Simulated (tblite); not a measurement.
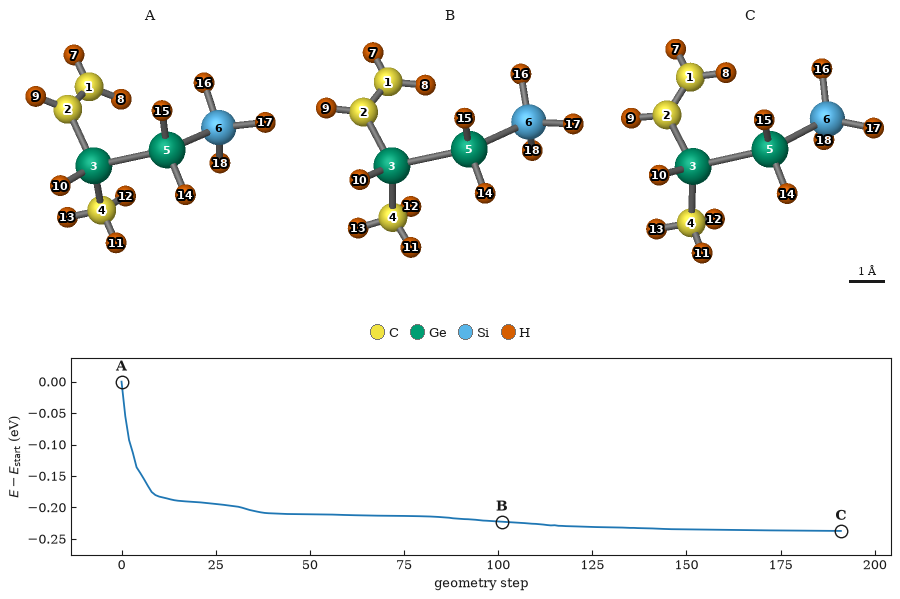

Frames of a relaxation of C$_{3}$H$_{12}$Ge$_{2}$Si, marked on the history of the run. A ball-and-stick model, seen at a tilt.

Theory: GFN2-xTB geometry optimisation, gas phase (tblite). 

> What happens along the run?

H9 moves most after the best rigid fit: 1.31 Å. Largest moves by element: H 1.31 Å, C 0.53 Å, Si 0.35 Å, Ge 0.29 Å. Some distances before and after: Ge5–H14 1.551 → 1.518 Å, Ge3–C4 1.950 → 1.982 Å, Ge3–Ge5 2.385 → 2.416 Å, Ge5–Si6 2.318 → 2.347 Å. Among the angles between lasting bonds that change: Ge3–Ge5–Si6 109.0° → 121.6°, H14–Ge5–H15 110.5° → 99.3°, C4–Ge3–H10 110.0° → 105.9°. Among other motions, groups turn about C2–Ge3 by about 60°. The energy falls by 0.237 eV in 191 geometry steps. From step 0 to 101: H9 moves most (0.69 Å), energy −0.223 eV. From step 101 to 191: H9 moves most (0.67 Å), energy −0.015 eV.

Timing: the GFN2-xTB geometry optimisation behind this (18 atoms in its input) took 1.2 s on one thread of Arm Neoverse V2, with a peak memory of 0.18 GiB. The host was shared with other jobs.
